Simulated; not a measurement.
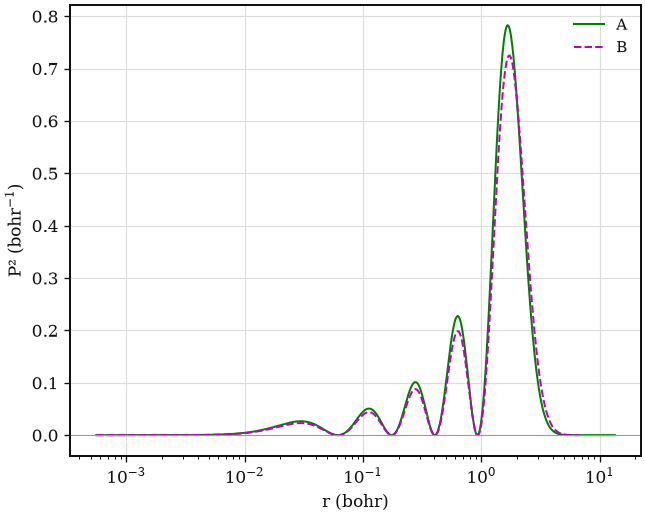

The Th²⁺ ion was computed in two configurations: [Rn] 5f2 (high spin); [Rn] 6d1 7p1 (high spin). Theory: scalar-relativistic Kohn-Sham, PBEsol, spin-polarised, spherical densities, point nucleus (computed with the in-house radial solver).

The plot shows P² of the 6p down orbital in both runs (large components where relativistic).

### Assign A and B.

A is [Rn] 6d1 7p1 (high spin) (⟨r⟩ = 1.84 bohr, eigenvalue −38.5 eV); B is [Rn] 5f2 (high spin) (⟨r⟩ = 1.93 bohr, eigenvalue −31.4 eV). The orbital is smaller where the other electrons screen the nucleus less.

Timing: of two timed runs behind this, the shorter needed 0.42 s of wall time and the longer 0.51 s, on one thread (processor not recorded).
